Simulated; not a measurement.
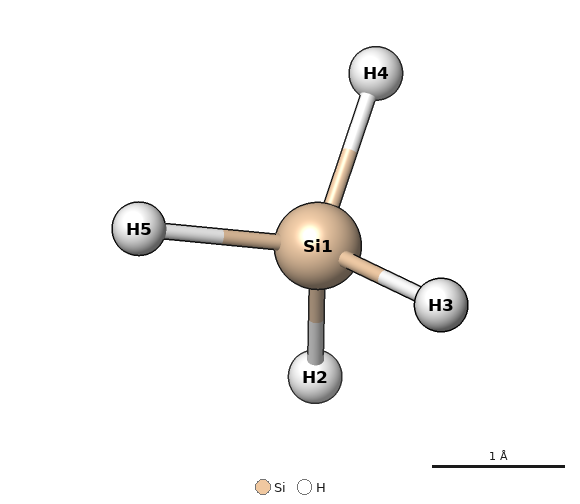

Orthographic view with a scale bar. Computed geometry: PBE0-D4/def2-TZVP optimisation.

Give an XYZ file in the frame of the picture: x to the right, y up, z towards the viewer, origin at the mean of the atomic positions.

```xyz
5
SiH4
Si   0.00   0.00   0.00
H   -0.02  -1.00  -1.10
H    0.94  -0.45   1.06
H    0.44   1.31  -0.53
H   -1.36   0.13   0.57
```

The PBE0-D4/def2-TZVP relaxation behind this (5 atoms in its input) took 0.75 s of wall time on 4 threads of Arm Neoverse V2. The host was shared, so the time is rough. The program was a development build.
